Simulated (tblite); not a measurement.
Geometry relaxation, with input and output: C₂H₁₁Si₃ (part 1 of 4)

System: C₂H₁₁Si₃, multiplicity 2, SMILES [SiH2]CC([SiH3])[SiH3].
Method: GFN2-xTB geometry optimisation, gas phase (tblite 0.8.0).

It belongs to a series of runs on one base structure; here: H removed from Si.

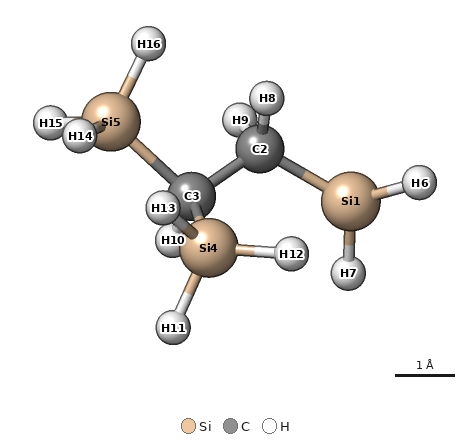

*The starting structure (ball-and-stick view, seen at an oblique angle; atoms are numbered from 1 in the order of the input).*

### Input
```
{"job": {"kind": "relax", "xc": "GFN2-xTB", "basis": "xTB"}, "charge": 0, "multiplicity": 2}
Si     2.483200    -0.529200     0.248800
C      1.055000     0.578200     0.354300
C     -0.203300     0.126600    -0.317900
Si    -0.881300    -1.470200     0.308800
Si    -1.494500     1.445100     0.116800
H      3.029200    -1.088800     1.439500
H      2.822100    -1.097800    -1.005600
H      0.758700     0.830200     1.424300
H      1.318400     1.564200    -0.107900
H     -0.072700     0.036500    -1.407900
H     -1.347700    -2.241200    -0.874000
H      0.057300    -2.262900     1.096500
H     -2.102400    -1.192600     1.098700
H     -2.703800     0.766700     0.635800
H     -1.758400     2.331000    -1.011800
H     -0.967400     2.213300     1.257600
```

The first line tells a small driver script what to run in tblite; the rest is the geometry in Å.

Hardware: 1 CPU thread, shared host.

Run as:
```bash
OMP_NUM_THREADS=1 python <driver script> task.json out
```

### Output
```
step      E/eV     max force
  0    -407.40540    2.619
  1    -407.57278    0.828
  2    -407.63249    0.548
  3    -407.68353    0.678
  4    -407.72979    0.551
  5    -407.77063    0.498
  6    -407.80944    0.568
  7    -407.84462    0.487
  8    -407.86991    0.416
  9    -407.88630    0.335
 10    -407.89934    0.231
 11    -407.90852    0.224
 12    -407.91484    0.226
 13    -407.92056    0.202
 14    -407.92639    0.194
 15    -407.93394    0.230
 16    -407.94277    0.286
 17    -407.94994    0.195
 18    -407.95429    0.170
 19    -407.95730    0.139
 20    -407.96082    0.212
 21    -407.96607    0.260
 22    -407.97224    0.195
 23    -407.97715    0.156
 24    -407.98011    0.139
 25    -407.98241    0.147
 26    -407.98494    0.128
 27    -407.98781    0.157
 28    -407.99055    0.127
 29    -407.99271    0.088
 30    -407.99440    0.105
 31    -407.99609    0.132
 32    -407.99802    0.153
 33    -407.99986    0.110
 34    -408.00129    0.088
 35    -408.00242    0.108
 36    -408.00365    0.106
 37    -408.00531    0.130
 38    -408.00746    0.124
 39    -408.00961    0.107
 40    -408.01110    0.080
 41    -408.01201    0.066
 42    -408.01278    0.066
 43    -408.01383    0.090
 44    -408.01557    0.140
 45    -408.01800    0.161
 46    -408.02055    0.133
 47    -408.02254    0.130
 48    -408.02436    0.112
 49    -408.02703    0.156
 50    -408.03129    0.239
 51    -408.03681    0.269
 52    -408.04231    0.207
 53    -408.04692    0.135
 54    -408.05118    0.182
 55    -408.05604    0.292
 56    -408.06265    0.242
 57    -408.06877    0.148
 58    -408.07162    0.093
 59    -408.07361    0.105
 60    -408.07645    0.110
 61    -408.08125    0.121
 62    -408.08432    0.120
 63    -408.08749    0.124
 64    -408.08951    0.148
 65    -408.09235    0.150
 66    -408.09472    0.132
 67    -408.09878    0.180
 68    -408.10197    0.188
 69    -408.10694    0.214
 70    -408.11076    0.170
 71    -408.11343    0.105
 72    -408.11450    0.079
 73    -408.11531    0.068
 74    -408.11625    0.075
 75    -408.11760    0.071
 76    -408.11856    0.074
 77    -408.11929    0.053
 78    -408.11980    0.047
 79    -408.12035    0.063
 80    -408.12112    0.084
 81    -408.12203    0.067
 82    -408.12282    0.050
 83    -408.12344    0.065
 84    -408.12407    0.064
 85    -408.12482    0.054
 86    -408.12553    0.056
 87    -408.12605    0.060
 88    -408.12650    0.050
 89    -408.12708    0.057
 90    -408.12785    0.072
 91    -408.12869    0.061
 92    -408.12943    0.064
 93    -408.13005    0.060
 94    -408.13070    0.049
 95    -408.13145    0.062
 96    -408.13213    0.050
 97    -408.13264    0.057
 98    -408.13318    0.061
 99    -408.13393    0.064
100    -408.13496    0.062
101    -408.13592    0.054
102    -408.13645    0.038
103    -408.13667    0.036
104    -408.13686    0.034
105    -408.13706    0.027
106    -408.13731    0.033
107    -408.13758    0.034
108    -408.13786    0.044
109    -408.13809    0.032
110    -408.13825    0.023
111    -408.13832    0.019
112    -408.13839    0.019
113    -408.13848    0.022
114    -408.13859    0.033
115    -408.13874    0.035
116    -408.13891    0.029
117    -408.13904    0.022
118    -408.13911    0.018
119    -408.13916    0.019
120    -408.13921    0.018
121    -408.13928    0.022
122    -408.13939    0.033
123    -408.13952    0.035
124    -408.13964    0.028
125    -408.13972    0.019
126    -408.13979    0.017
127    -408.13986    0.018
128    -408.13993    0.024
129    -408.13999    0.024
130    -408.14006    0.025
131    -408.14015    0.030
132    -408.14026    0.033
133    -408.14035    0.030
134    -408.14044    0.025
135    -408.14051    0.023
136    -408.14058    0.021
137    -408.14064    0.023
138    -408.14069    0.023
139    -408.14076    0.027
140    -408.14087    0.031
141    -408.14104    0.036
142    -408.14122    0.036
143    -408.14138    0.035
144    -408.14148    0.020
145    -408.14156    0.019
146    -408.14164    0.017
147    -408.14171    0.015
148    -408.14176    0.017
149    -408.14181    0.017
150    -408.14188    0.016
151    -408.14194    0.016
152    -408.14199    0.011
153    -408.14201    0.010
```

### Trajectory as extended XYZ (Å, eV, eV/Å), 51 of the 154 frames kept, from step=0 to step=153
```
16
Properties=species:S:1:pos:R:3:forces:R:3 step=0 energy=-407.40540
Si    2.4832   -0.5292    0.2488    1.4630  -0.5910   0.1920
C     1.0550    0.5782    0.3543   -0.6830   2.3260   0.9900
C    -0.2033    0.1266   -0.3179   -0.7300   0.4260  -0.7470
Si   -0.8813   -1.4702    0.3088   -0.9570  -1.5860   0.0350
Si   -1.4945    1.4451    0.1168   -0.6640   0.3710   0.0720
H     3.0292   -1.0888    1.4395    0.1240  -0.3140   0.4010
H     2.8221   -1.0978   -1.0056    0.0910  -0.3320  -0.5790
H     0.7587    0.8302    1.4243    0.8090  -0.3860  -0.9630
H     1.3184    1.5642   -0.1079   -0.0460  -0.3720   0.4020
H    -0.0727    0.0365   -1.4079    0.1410   0.1700   0.2440
H    -1.3477   -2.2412   -0.8740    0.1680   0.0600   0.2940
H     0.0573   -2.2629    1.0965    0.0560   0.0050   0.0190
H    -2.1024   -1.1926    1.0987    0.3400  -0.4070   0.0840
H    -2.7038    0.7667    0.6358    0.0510   0.5050  -0.2990
H    -1.7584    2.3310   -1.0118   -0.0590   0.0420   0.0030
H    -0.9674    2.2133    1.2576   -0.1050   0.0820  -0.1480
16
Properties=species:S:1:pos:R:3:forces:R:3 step=3 energy=-407.68353
Si    2.5349   -0.5267    0.2531    0.2450   0.2320  -0.0720
C     1.0473    0.6291    0.3667    0.1100  -0.5530  -0.3770
C    -0.2431    0.1396   -0.3233    0.0530  -0.1080   0.2340
Si   -0.9169   -1.5311    0.3065    0.2340   0.2370   0.0000
Si   -1.5287    1.4693    0.1172    0.0220   0.1420  -0.0760
H     3.0391   -1.1153    1.4714   -0.0600  -0.1870   0.0070
H     2.8256   -1.1192   -1.0376   -0.0700  -0.0980   0.0870
H     0.7993    0.8196    1.4038    0.2560   0.0390   0.2570
H     1.3207    1.5743   -0.0914    0.0080   0.3310   0.0350
H    -0.0618    0.0494   -1.4029   -0.0360   0.1470   0.1900
H    -1.3431   -2.2509   -0.8693   -0.0880  -0.3690  -0.2700
H     0.0627   -2.2658    1.0990    0.0530  -0.0720   0.0030
H    -2.0890   -1.2226    1.1116   -0.0780  -0.3270   0.2660
H    -2.7127    0.7985    0.6185   -0.4040   0.2160  -0.0830
H    -1.7654    2.3391   -1.0157   -0.1310   0.2050  -0.1570
H    -0.9765    2.2216    1.2484   -0.1140   0.1650  -0.0460
16
Properties=species:S:1:pos:R:3:forces:R:3 step=6 energy=-407.80944
Si    2.6155   -0.4893    0.2469   -0.0020   0.0150  -0.0430
C     1.0638    0.6169    0.3429    0.1930   0.1710   0.3200
C    -0.2676    0.1417   -0.2954    0.3980   0.0770   0.0690
Si   -0.9228   -1.5588    0.2987    0.0940   0.1970  -0.0670
Si   -1.5581    1.5059    0.1056    0.1230  -0.1860  -0.0610
H     3.0365   -1.1657    1.4948   -0.2460   0.0790  -0.5060
H     2.8186   -1.1542   -1.0509   -0.0790   0.0190   0.3960
H     0.8776    0.8099    1.4084    0.1060  -0.1190  -0.0730
H     1.3184    1.6140   -0.0679   -0.1520  -0.3790   0.0030
H    -0.0618    0.0814   -1.3728   -0.2480   0.0010   0.0850
H    -1.3473   -2.3084   -0.8933    0.0710  -0.0360   0.1580
H     0.0754   -2.2790    1.0994   -0.0140  -0.0160  -0.1320
H    -2.0840   -1.3015    1.1603    0.0580  -0.2310   0.0180
H    -2.7786    0.8637    0.5872   -0.1750   0.1780  -0.1250
H    -1.7910    2.3761   -1.0413   -0.0420   0.0590  -0.0220
H    -1.0021    2.2563    1.2335   -0.0870   0.1710  -0.0190
16
Properties=species:S:1:pos:R:3:forces:R:3 step=9 energy=-407.88630
Si    2.6538   -0.4601    0.2376   -0.0980   0.0960  -0.0440
C     1.0956    0.6139    0.3565   -0.0930   0.0950   0.0990
C    -0.2397    0.1492   -0.2665   -0.1680   0.0200   0.0070
Si   -0.9124   -1.5505    0.2906   -0.0650  -0.1650   0.0830
Si   -1.5602    1.5086    0.0938   -0.0470   0.0460   0.0650
H     3.0061   -1.1867    1.4496   -0.0640  -0.0760  -0.0740
H     2.8054   -1.1742   -1.0144    0.0020  -0.1300  -0.0650
H     0.9308    0.7934    1.4174   -0.0150  -0.0270   0.2250
H     1.3044    1.6027   -0.0586    0.0970   0.0580  -0.0850
H    -0.0886    0.0995   -1.3488    0.0070  -0.0250  -0.0500
H    -1.3402   -2.3432   -0.8873    0.1360   0.1730   0.2530
H     0.0814   -2.2881    1.0818    0.0430   0.0020  -0.1350
H    -2.0728   -1.3731    1.1874    0.1420  -0.0830  -0.1290
H    -2.8337    0.9220    0.5525    0.1350   0.1330  -0.1810
H    -1.8085    2.4003   -1.0552    0.0830  -0.1600   0.1430
H    -1.0289    2.2953    1.2198   -0.0950   0.0430  -0.1120
16
Properties=species:S:1:pos:R:3:forces:R:3 step=12 energy=-407.91484
Si    2.6581   -0.4399    0.2262   -0.1030  -0.0610  -0.0710
C     1.0950    0.6238    0.3731   -0.1220  -0.0250  -0.0490
C    -0.2449    0.1535   -0.2531   -0.0490  -0.0160   0.0290
Si   -0.9082   -1.5572    0.2977    0.1670   0.1300   0.0790
Si   -1.5623    1.5132    0.0953    0.0610   0.0110   0.0140
H     2.9848   -1.2047    1.4207   -0.0250  -0.0640   0.0050
H     2.7993   -1.1970   -1.0050   -0.0190  -0.0540  -0.0780
H     0.9505    0.7845    1.4443   -0.0700   0.0670   0.0060
H     1.3081    1.6040   -0.0619    0.0080   0.0880   0.0780
H    -0.0993    0.1041   -1.3405    0.0450  -0.0180   0.0920
H    -1.3231   -2.3415   -0.8613    0.0130  -0.0220  -0.0970
H     0.0929   -2.2938    1.0597    0.1870  -0.0760  -0.0010
H    -2.0564   -1.4126    1.1875   -0.0940   0.0070   0.0650
H    -2.8458    0.9598    0.5176   -0.0670  -0.0400  -0.0490
H    -1.8057    2.3936   -1.0478    0.0800  -0.0210  -0.0680
H    -1.0507    2.3193    1.2035   -0.0130   0.0930   0.0450
16
Properties=species:S:1:pos:R:3:forces:R:3 step=15 energy=-407.93394
Si    2.6379   -0.4409    0.2079   -0.0540  -0.1840   0.0330
C     1.0774    0.6326    0.3814    0.2070   0.0720   0.0700
C    -0.2565    0.1573   -0.2404    0.1430   0.0870   0.0580
Si   -0.8848   -1.5514    0.3172   -0.1010  -0.2010   0.0140
Si   -1.5584    1.5195    0.1009   -0.1290   0.0580  -0.0010
H     2.9654   -1.2257    1.4001   -0.0600   0.0330  -0.0960
H     2.7914   -1.2209   -1.0145   -0.0760   0.0420  -0.0080
H     0.9469    0.7902    1.4611   -0.0570   0.0350  -0.1800
H     1.3109    1.6169   -0.0503   -0.1260  -0.0650   0.1360
H    -0.0981    0.1018   -1.3232   -0.0110  -0.0130   0.0090
H    -1.3051   -2.3352   -0.8525    0.0620   0.0590   0.0130
H     0.1336   -2.3089    1.0431    0.0990   0.0170   0.0010
H    -2.0562   -1.4345    1.1934    0.0700   0.0120   0.0330
H    -2.8587    0.9764    0.4848   -0.0440  -0.0540   0.0040
H    -1.7860    2.3820   -1.0532    0.0820   0.0570  -0.1450
H    -1.0672    2.3500    1.2001   -0.0040   0.0450   0.0570
16
Properties=species:S:1:pos:R:3:forces:R:3 step=18 energy=-407.95429
Si    2.6131   -0.4603    0.1875    0.0040  -0.0320   0.0140
C     1.0809    0.6441    0.3946    0.0280  -0.0370   0.0150
C    -0.2568    0.1681   -0.2131   -0.0310  -0.0510   0.0390
Si   -0.8635   -1.5642    0.3416   -0.0090  -0.0290  -0.0340
Si   -1.5693    1.5378    0.1045   -0.0280   0.0250  -0.0620
H     2.9335   -1.2535    1.3666   -0.0220  -0.0360   0.0400
H     2.7691   -1.2472   -1.0283   -0.1170   0.0580  -0.0510
H     0.9427    0.8012    1.4660    0.0280  -0.0190   0.0890
H     1.2997    1.6327   -0.0191   -0.0090   0.0410  -0.0280
H    -0.0991    0.1007   -1.2962   -0.0490   0.0080   0.0100
H    -1.2760   -2.3272   -0.8449    0.0480   0.0410   0.0190
H     0.1955   -2.3249    1.0225   -0.0710   0.1090  -0.0210
H    -2.0458   -1.4671    1.2112    0.1680   0.0030   0.0280
H    -2.8868    0.9949    0.4433    0.0490  -0.0210   0.0250
H    -1.7529    2.3788   -1.0809    0.0800   0.0180  -0.0390
H    -1.0919    2.3950    1.2007   -0.0690  -0.0760  -0.0460
16
Properties=species:S:1:pos:R:3:forces:R:3 step=21 energy=-407.96607
Si    2.6052   -0.4747    0.1813   -0.0350   0.0800   0.0130
C     1.0877    0.6469    0.4058   -0.1840   0.0160   0.0080
C    -0.2595    0.1684   -0.1928   -0.0260   0.0620  -0.0520
Si   -0.8543   -1.5737    0.3459    0.1190   0.2290  -0.0330
Si   -1.5793    1.5491    0.0937    0.1180  -0.1130  -0.0540
H     2.9129   -1.2751    1.3565   -0.0020  -0.0640   0.0560
H     2.7350   -1.2495   -1.0438   -0.1040   0.0370  -0.0590
H     0.9507    0.8014    1.4797    0.0580  -0.0360   0.0330
H     1.2907    1.6429   -0.0059    0.0410  -0.0750  -0.0060
H    -0.1096    0.1029   -1.2790   -0.0060  -0.0010   0.0410
H    -1.2543   -2.3204   -0.8416   -0.0320  -0.0670  -0.1260
H     0.2151   -2.3145    1.0104    0.0560  -0.0130   0.0600
H    -2.0115   -1.4860    1.2301   -0.0270   0.0060   0.1290
H    -2.8955    1.0026    0.4266    0.0210  -0.0160  -0.0060
H    -1.7233    2.3834   -1.1042    0.0490  -0.0130   0.0020
H    -1.1177    2.4052    1.1933   -0.0470  -0.0320  -0.0090
16
Properties=species:S:1:pos:R:3:forces:R:3 step=24 energy=-407.98011
Si    2.5768   -0.4905    0.1735   -0.0050   0.0510   0.0340
C     1.0757    0.6532    0.4254    0.0290   0.0000   0.0090
C    -0.2660    0.1776   -0.1720    0.0300   0.0530  -0.0790
Si   -0.8283   -1.5639    0.3524   -0.0520  -0.0560   0.0210
Si   -1.5801    1.5526    0.0747   -0.0230   0.0110   0.0250
H     2.8809   -1.3110    1.3437   -0.0210  -0.0060  -0.0600
H     2.6705   -1.2455   -1.0736   -0.1020   0.0720   0.0460
H     0.9581    0.7999    1.5045   -0.0010  -0.0220  -0.0490
H     1.2841    1.6474    0.0123    0.0470  -0.0660   0.0330
H    -0.1219    0.1024   -1.2546    0.0960   0.0250  -0.0970
H    -1.2233   -2.3087   -0.8462   -0.0280  -0.0030  -0.0060
H     0.2551   -2.3007    0.9988    0.0600  -0.0210   0.0490
H    -1.9639   -1.5051    1.2685   -0.0320   0.0040   0.0790
H    -2.8978    1.0053    0.4003    0.0030  -0.0060  -0.0650
H    -1.6679    2.3813   -1.1346    0.0000  -0.0390   0.0380
H    -1.1596    2.4149    1.1829   -0.0020   0.0000   0.0190
16
Properties=species:S:1:pos:R:3:forces:R:3 step=28 energy=-407.99055
Si    2.5642   -0.4870    0.1779    0.0760  -0.0180  -0.0230
C     1.0724    0.6521    0.4351    0.0020  -0.0060  -0.0280
C    -0.2631    0.1837   -0.1805    0.0130  -0.1250   0.0180
Si   -0.8218   -1.5652    0.3602    0.0360   0.0100   0.0260
Si   -1.5808    1.5534    0.0682    0.0430  -0.0300   0.0000
H     2.8593   -1.3345    1.3257    0.0130  -0.0450   0.0100
H     2.6031   -1.2200   -1.0804   -0.0440   0.0120  -0.0290
H     0.9594    0.7926    1.5124   -0.0880   0.0040   0.0290
H     1.2953    1.6398    0.0270    0.0190   0.1060  -0.0040
H    -0.1036    0.1098   -1.2643    0.0490   0.0130   0.0270
H    -1.2152   -2.3026   -0.8489   -0.0300   0.0180   0.0990
H     0.2833   -2.2917    1.0040   -0.0830   0.0440  -0.0420
H    -1.9398   -1.5119    1.3098    0.0610   0.0050  -0.0480
H    -2.8988    1.0011    0.3709   -0.0470  -0.0220  -0.0550
H    -1.6375    2.3733   -1.1439   -0.0350   0.0310  -0.0140
H    -1.1837    2.4159    1.1831    0.0130   0.0030   0.0350
```

The GFN2-xTB geometry optimisation behind this (16 atoms in its input) took 1.1 s of wall time on one thread of Arm Neoverse V1, with a peak memory of 0.18 GiB. The machine was shared, so the time is rough.
